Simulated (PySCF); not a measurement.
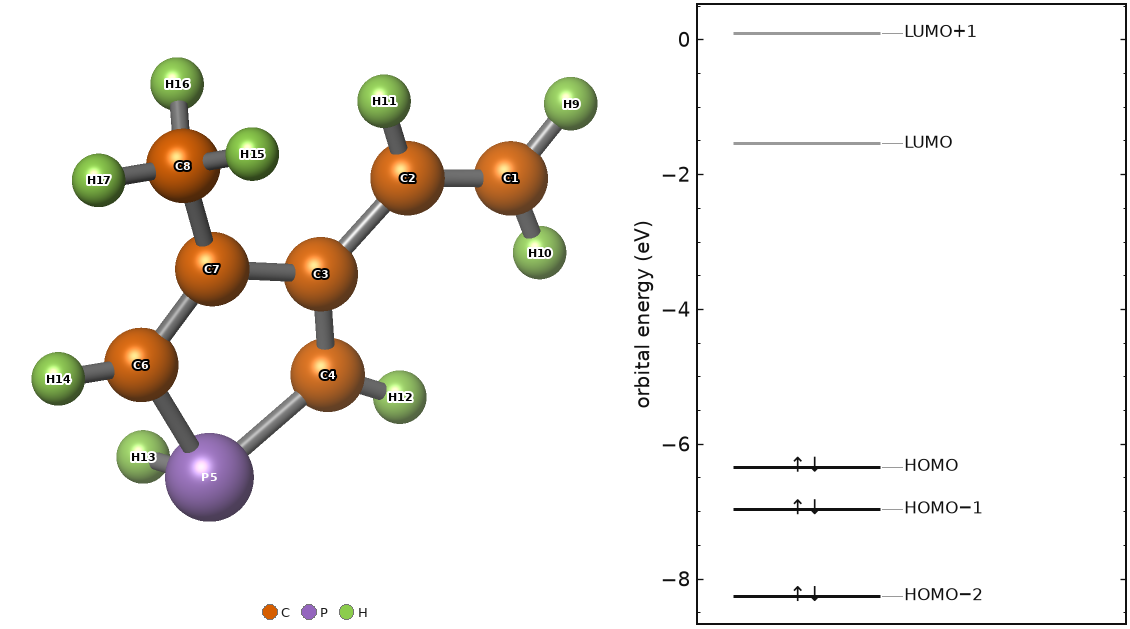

C₇H₉P, SMILES C=Cc1c[pH]cc1C. Kohn-Sham orbital energies near the frontier, PBE0/def2-SVPD in PySCF, at a GFN2-xTB geometry (no frequency check), isolated molecule; empty levels in grey, levels within 0.03 eV side by side.

Where do the frontier orbitals lie?

HOMO at −6.34 eV, LUMO at −1.55 eV, 4.79 eV apart.

On which atoms do HOMO and LUMO mostly sit?

HOMO: C4 26 %, C6 17 %, C3 14 %. LUMO: C4 20 %, C3 15 %, C1 14 % (Löwdin shares).

List the levels with the atoms that carry most of them (a dash for levels above zero or within 0.03 eV of another, where shares mean little).

```tsv
orbital	energy (eV)	Löwdin shares
LUMO+1	0.10	–
LUMO	−1.55	C4 20 %, C3 15 %, C1 14 %
HOMO	−6.34	C4 26 %, C6 17 %, C3 14 %
HOMO−1	−6.97	P5 38 %, C7 16 %, C6 14 %
HOMO−2	−8.26	P5 23 %, C2 17 %, C1 15 %
```

Note: the tight-binding geometry is rougher than a DFT one and adds to the error; one conformer of a flexible molecule; empty levels above zero depend strongly on the basis.

Time and hardware: the TDDFT PBE0/def2-SVPD run behind this (17 atoms in its input) took 36 s (wall time) on one thread of Arm Neoverse V2, with a peak memory of 0.93 GiB. The host was shared with other jobs.
